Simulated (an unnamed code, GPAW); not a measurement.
# Screening of a field by O/Pb(111), part 3 of 3

Wanted: the out-of-plane polarisability of O/Pb(111).

GPAW 26.7.0 and the unnamed code; unnamed-code plane waves; slab in vacuum with a dipole correction, relaxation (the session's first sound run).

So far. Step 8 (Field on): The dipole is now 0.214 e Å, against -0.072 in the run without a field.

### 9. In a field

Level of this step: GPAW, PAW setups; slab in vacuum (GPAW).

run.py

```python
import json
import numpy as np
from ase import Atoms
from gpaw import GPAW, PW
from gpaw.external import ConstantElectricField

slab = Atoms(
    ['Pb', 'Pb', 'Pb', 'Pb', 'Pb', 'Pb', 'Pb', 'Pb', 'Pb', 'Pb', 'Pb', 'Pb', 'Pb', 'Pb', 'Pb', 'Pb', 'O'],
    positions=[
        [0.00000, -0.00000, 7.00000],
        [1.75009, 1.01041, 9.85788],
        [3.50018, 2.02083, 12.80017],
        [0.00000, -0.00000, 15.63403],
        [1.75009, 3.03124, 7.00000],
        [3.50018, 4.04166, 9.85788],
        [5.23216, 5.06253, 12.80786],
        [1.71600, 3.05093, 15.80014],
        [3.50018, -0.00000, 7.00000],
        [5.25027, 1.01041, 9.85788],
        [7.00036, 1.99992, 12.80786],
        [3.50018, -0.03936, 15.80014],
        [5.25027, 3.03124, 7.00000],
        [7.00036, 4.04166, 9.85788],
        [8.76856, 5.06253, 12.80786],
        [5.28436, 3.05093, 15.80014],
        [3.50018, 2.02083, 16.73773]],
    cell=[[7.00036, -0.0, 0.0], [3.50018, 6.06249, 0.0], [0.0, 0.0, 23.21447]],
    pbc=[True, True, False])

slab.calc = GPAW(mode=PW(500), xc='PBE', kpts={'size': (5, 5, 1), 'gamma': True},
                 occupations={'name': 'fermi-dirac', 'width': 0.1}, nbands='200%',
                 convergence={'density': 1e-05}, maxiter=200,
                 poissonsolver={'dipolelayer': 'xy'},
                 external=ConstantElectricField(0.2, [0, 0, 1]),
                 symmetry={'tolerance': 1e-3}, txt='slab.txt')
result = {}
energy = slab.get_potential_energy()
fermi = slab.calc.get_fermi_level()
v = slab.calc.get_electrostatic_potential().mean((0, 1)) - fermi
n = slab.calc.get_pseudo_density().mean((0, 1))
L = slab.cell[2, 2]
z = np.arange(len(v)) * L / len(v)
low, high = slab.positions[:, 2].min(), slab.positions[:, 2].max()
below, above = np.interp([low - 4.8, high + 4.8], z, v)
slopes = [np.interp(x, z, np.gradient(v, z)) for x in (low - 4.8, high + 4.8)]
eps = np.array([[slab.calc.get_eigenvalues(k, s) for k in range(len(slab.calc.get_ibz_k_points()))]
                for s in range(slab.calc.get_number_of_spins())]) - fermi
top, bottom = eps[eps < 0].max(), eps[eps > 0].min()
dipole = slab.get_dipole_moment()[2]
print(f'energy {energy:.4f} eV, Fermi level {fermi:.4f} eV, dipole {dipole:.5f} e A')
print(f'potential 4.8 A off the faces, from the Fermi level: lower {below:.4f} eV, upper {above:.4f} eV')
print(f'slope of the potential there: lower {slopes[0]:.5f}, upper {slopes[1]:.5f} eV/A')
print(f'nearest levels on the mesh: {top:.4f} and {bottom:.4f} eV')
print('magnetic moment', round(slab.get_magnetic_moment(), 3))
result.update(energy=energy, fermi=fermi, dipole=dipole, below=below, above=above, slopes=slopes, edges=[top, bottom],
              z=z.tolist(), v=v.tolist(), n=n.tolist(), positions=slab.positions.tolist(),
              forces=slab.get_forces(apply_constraint=False).tolist(), moments=slab.get_magnetic_moments().tolist())
json.dump(result, open('result.json', 'w'))
```

Started as:

```bash
$ OMP_NUM_THREADS=1 OPENBLAS_NUM_THREADS=1 python run.py
```

The program printed:

```text
energy -65.7297 eV, Fermi level 1.7939 eV, dipole 0.50106 e A
potential 4.8 A off the faces, from the Fermi level: lower 5.0796 eV, upper 2.9441 eV
slope of the potential there: lower -0.00182, upper 0.00002 eV/A
nearest levels on the mesh: -0.0271 and 0.0353 eV
magnetic moment 0.0
```

The electrostatic potential energy of an electron (without an applied field's), less the Fermi level, planar mean oscillates, so the rows of the table below give means over windows of 2.9 Å about each position, cut where the curve ends. Its maxima inside the range that stand out by 2 % of the span (Å: eV): 0.5: 5.08, 8.4: 1.88, 11.3: 1.57, 14.2: 0.897. Its minima: 7.0: -20.8, 9.9: -21.5, 12.8: -22.0, 15.8: -22.4.

Table of electrostatic potential energy of an electron (without an applied field's), less the Fermi level, planar mean by z; means over each step:

```csv
z (Å),"electrostatic potential energy of an electron (without an applied field's), less the Fermi level, planar mean (eV)"
1.45,5.01
4.35,4.68
7.25,-6.51
10.15,-7.07
13.05,-7.69
15.95,-8.62
18.85,2.81
21.75,2.98
```

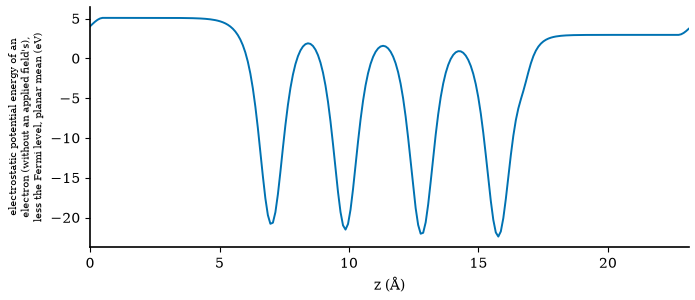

Electrostatic potential energy of an electron (without an applied field's), less the Fermi level, planar mean against z.

The dipole is now 0.501 e Å, against -0.072 in the run without a field.

### 10. Field on

run.py, as its differences from that of step 9:

```diff
@@ -33,3 +33,3 @@
                  poissonsolver={'dipolelayer': 'xy'},
-                 external=ConstantElectricField(0.2, [0, 0, 1]),
+                 external=ConstantElectricField(0.3, [0, 0, 1]),
                  symmetry={'tolerance': 1e-3}, txt='slab.txt')
```

The program printed:

```text
energy -65.7944 eV, Fermi level 1.7780 eV, dipole 0.78818 e A
potential 4.8 A off the faces, from the Fermi level: lower 5.7262 eV, upper 2.3667 eV
slope of the potential there: lower -0.00228, upper 0.00002 eV/A
nearest levels on the mesh: -0.0277 and 0.0379 eV
magnetic moment 0.0
```

The electrostatic potential energy of an electron (without an applied field's), less the Fermi level, planar mean oscillates, so the rows of the table below give means over windows of 2.9 Å about each position, cut where the curve ends. Its maxima inside the range that stand out by 2 % of the span (Å: eV): 0.5: 5.73, 8.4: 2.20, 11.3: 1.60, 14.2: 0.633. Its minima: 7.0: -20.3, 9.9: -21.3, 12.8: -22.2, 15.8: -22.8.

Table of electrostatic potential energy of an electron (without an applied field's), less the Fermi level, planar mean by z; means over each step:

```csv
z (Å),"electrostatic potential energy of an electron (without an applied field's), less the Fermi level, planar mean (eV)"
1.45,5.62
4.35,5.31
7.25,-6.07
10.15,-6.93
13.05,-7.83
15.95,-9.05
18.85,2.24
21.75,2.43
```

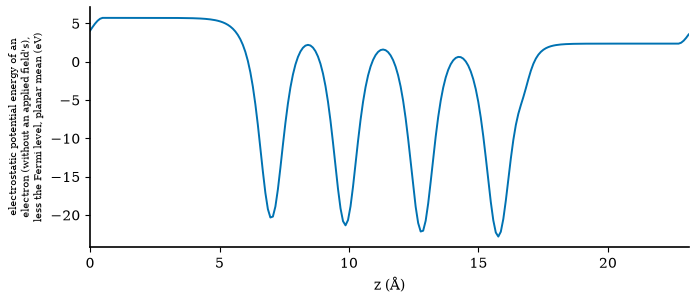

Electrostatic potential energy of an electron (without an applied field's), less the Fermi level, planar mean, plotted against z.

The dipole is now 0.788 e Å, against -0.072 in the run without a field.

### 11. The series

The members are put on one axis.

This step: induced dipole against applied field (GPAW 26.7.0).

Table of dipole along the normal by field:

```csv
field (V/Å),dipole along the normal (e·Å)
-0.200,-0.644
-0.100,-0.358
-0.050,-0.215
0.000,-0.0721
0.050,0.0713
0.100,0.214
0.200,0.501
0.300,0.788
```

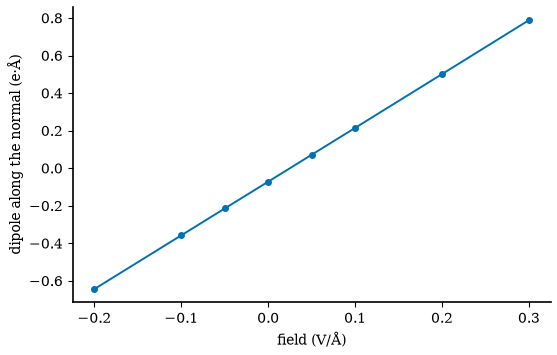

Dipole along the normal, plotted against field.

### 12. A changed run

One more run, with changed settings.

This step: GPAW, PAW setups; slab in vacuum (GPAW 26.7.0).

run.py, as its differences from that of step 10:

```diff
@@ -4,3 +4,2 @@
 from gpaw import GPAW, PW
-from gpaw.external import ConstantElectricField
 
@@ -29,7 +28,6 @@
 
-slab.calc = GPAW(mode=PW(500), xc='PBE', kpts={'size': (5, 5, 1), 'gamma': True},
+slab.calc = GPAW(mode=PW(140), xc='PBE', kpts={'size': (5, 5, 1), 'gamma': True},
                  occupations={'name': 'fermi-dirac', 'width': 0.1}, nbands='200%',
-                 convergence={'density': 1e-05}, maxiter=200,
+                 convergence={'density': 1e-05}, maxiter=50,
                  poissonsolver={'dipolelayer': 'xy'},
-                 external=ConstantElectricField(0.3, [0, 0, 1]),
                  symmetry={'tolerance': 1e-3}, txt='slab.txt')
```

The program printed:

```text
energy 136.1045 eV, Fermi level 1.7217 eV, dipole -0.07428 e A
potential 4.8 A off the faces, from the Fermi level: lower 4.2188 eV, upper 4.4983 eV
slope of the potential there: lower -0.05189, upper 0.04453 eV/A
nearest levels on the mesh: -0.0562 and 0.0463 eV
magnetic moment 0.0
```

The run finished. A setting was moved off its sound value on purpose, so it serves as a test and not as the result.

The fault put into the input: a cutoff far too low (ecut = 140).

Side by side:

```csv
quantity,this run,sound run,difference
dipole along the normal (e·Å),-0.074285,-0.072068,-0.00222
```

### 13. Summary of results

```yaml
work_function_upper_and_lower_face: 4.106 and 3.799 eV
dipole_along_the_normal: -0.0721 e Å
induced_dipole_per_field: 2.86 e Å per V/Å
out_of_plane_polarisability_per_area_alpha_eps_0_a: 12.2 Å
```

The field induces 2.86 e Å per V/Å, a polarisable thickness α/(ε0 A) of 12.2 Å beside 9.74 Å between the outermost nuclei. A perfect conductor would give the distance between its two image planes; a dielectric of thickness t gives t(1 - 1/ε). The two faces differ by 0.31 eV, the step that the slab's dipole makes (e p/(ε0 A) gives 0.31 eV), so the dipole layer is needed. The induced dipole is linear in the field over this range. The cell of 42.4 Å² holds one O, started on one chosen site; other sites and coverages weren't tried. The in-plane lattice was kept as typed, which isn't the functional's own and leaves some strain; spin-orbit coupling and temperature are left out.

[Logs are printed without paths, hosts, clocks, repeated set-up lines and the standing remarks that a program may print on its own settings, such as how far it seeks lower states.]

[Hosts, paths, dates, database ids (printed as entryN), source tags and the programs' standing remarks are cut or masked in the printed files.]
